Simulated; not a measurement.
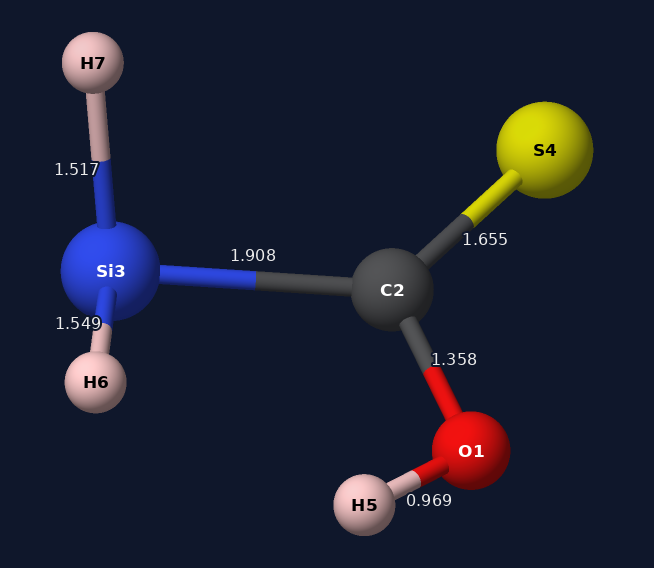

Bond lengths are marked in Å; every bond is drawn as one stick. Charge −1, singlet. The geometry was computed by an optimisation with PBE0-D4/def2-TZVPD. No frequency run is at hand to confirm it as a minimum.

Q: Which of the marked bonds are single, double, triple or aromatic?

A: O1–C2 single; O1–H5 single; C2–Si3 single; C2–S4 double; Si3–H6 single; Si3–H7 single. This is one Lewis structure.

Q: Write the SMILES.

A: OC([SiH2-])=S

The PBE0-D4/def2-TZVPD relaxation behind this (7 atoms in its input) took 88 s (wall time) on 2 threads of Arm Neoverse V2. The host was shared with other jobs. The program was a development build.
